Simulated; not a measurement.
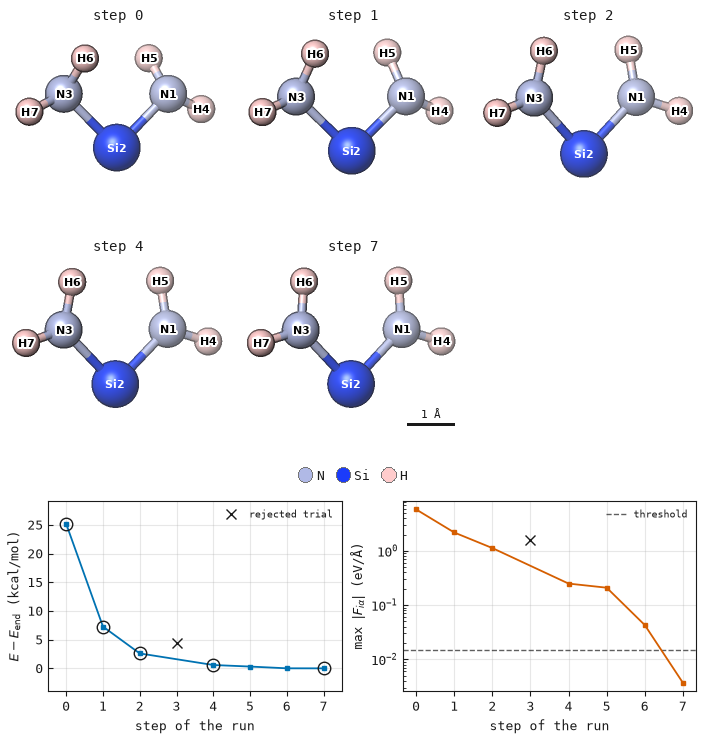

Frames of a relaxation of SiN2H4, marked on the history of the run. Style: ball-and-stick. Shown at a tilt.

The run was meant to prepare an end point of a later path (inversion) calculation, from a guessed geometry; whether the relaxed structure still is that end point isn't judged here.

Computed with an electronic-structure code, RKS PBE0-D4/STO-3G.

Input
```yaml
crystal:
  periodic: [false, false, false]
  atoms:
    - { symbol: "N", position_ang: [-0.9757, 0.4178, -0.5039] }
    - { symbol: Si, position_ang: [-0.197, -1.0088, -0.4107] }
    - { symbol: "N", position_ang: [0.9983, -0.3536, 0.5437] }
    - { symbol: H, position_ang: [-1.9325, 0.321, -0.7355] }
    - { symbol: H, position_ang: [-1.0118, 0.8846, 0.3911] }
    - { symbol: H, position_ang: [1.2706, 0.5764, 0.1783] }
    - { symbol: H, position_ang: [1.9094, -0.9054, 0.4913] }
basis:
  gaussian: { orbitals: STO-3G }
hamiltonian:
  xc: pbe0
  dispersion: d4
relax:
  f_tol: 0.015
  max_steps: 40
```

Launched with:
```bash
dft run input.yaml --threads 1 --pin off --max-ram 2048MiB --backend cpu --events-out ev --progress --plain --runs-dir out
```

Q: What happens along the run?

A: After 6 accepted moves (7 points after the start) the energy has fallen by 25.2 kcal/mol. Largest force component: 5.8 eV/Å at the start, 0.0037 eV/Å at the end. The line search rejected the trial step at point 3 of the run, counted from 0. The largest moves after the best rigid fit, 0.48 Å, are those of H5 and H6. Largest moves by element: H 0.48 Å, N 0.31 Å, Si 0.12 Å. Near-neighbour distances that change, for instance: N1–Si2 1.628 → 1.720 Å, Si2–N3 1.664 → 1.720 Å, N1–H4 0.989 → 1.033 Å, N3–H7 1.066 → 1.033 Å. Among the angles between lasting bonds that change: Si2–N3–H6 109.9° → 127.6°, Si2–N1–H5 111.8° → 127.6°, Si2–N3–H7 112.4° → 122.6°. From step 0 to 1: H5 moves most (0.19 Å), energy −17.9 kcal/mol. From step 1 to 2: N1 moves most (0.20 Å), energy −4.67 kcal/mol. From step 2 to 4: H atoms move most (0.10 Å), energy −2.02 kcal/mol. From step 4 to 7: H5 moves most (0.13 Å), energy −0.58 kcal/mol.

Limits of the set-up: STO-3G is a minimal basis, so the numbers are rough.

Cost: the PBE0-D4/STO-3G relaxation behind this (7 atoms in its input) took 8.3 s of wall time on one thread of Intel Xeon at 2.7 GHz, with a peak memory of 0.11 GiB. The host was shared, and the program was a development build.
